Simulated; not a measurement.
```xyz
6
Lattice="4.8912 0.0000 0.0000 -2.4456 4.2359 0.0000 0.0000 0.0000 9.6201" Properties=species:S:1:pos:R:3 pbc="T T T"
Mg    0.0000    2.8240    0.0000
Mg    2.4456    1.4120    0.0000
Zn    0.0000    0.0000    4.8101
Se    0.0000    0.0000    2.5100
Se    0.0000    0.0000    7.1101
S     0.0000    0.0000    0.0000
```

Space group P6/mmm; a structure generated by program, which may or may not match a known phase.

All numbers below come from DFT PBE, scalar-relativistic, plane waves, PAW.

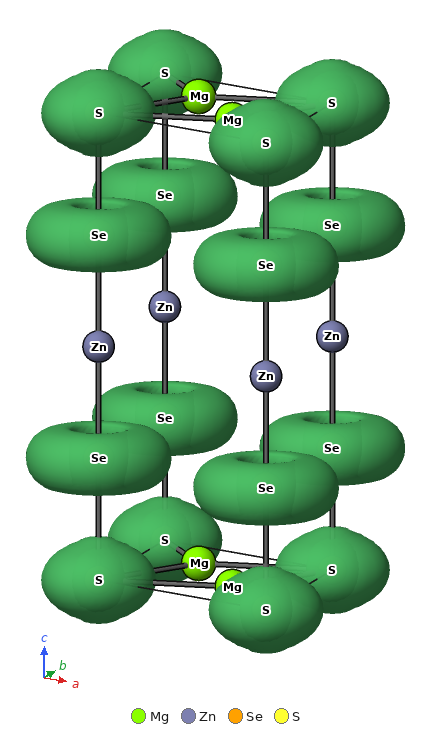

Mg$_{2}$ZnSe$_{2}$S. Isosurface of the electron localisation function at 0.75 (green), seen slightly off an axis. Core shells and regions of very low density are left out. Sticks mark near contacts.

Core electrons are frozen (PAW), and the valence fields are smoothed inside the atomic spheres.

Describe the localisation domains.

The ELF exceeds this value in one region wrapped around S (its valence shell) and two regions wrapped around Se (the valence shell of each), counted in one cell of 6 atoms. Regions shared between cells count once.

Values along some short contacts:
Zn–Se (2.30 Å): the ELF is about 0.50 at the midpoint. Se–S (2.51 Å): the ELF peaks at about 0.80 in the valence shell of S, 0.8 Å from its nucleus, and drops to about 0.45 between the two atoms.

Cost: the PBE cell relaxation behind this (6 atoms in its input) took 5.3 min of wall time on one thread of Intel Xeon at 2.5 GHz (Skylake/Cascade Lake), with a peak memory of 0.72 GiB. The command was `dft run input.yaml --threads 1 --pin off --max-ram 2560MiB --backend cpu --events-out ev --progress --plain --runs-dir out`. The host was shared, and the program was a development build.
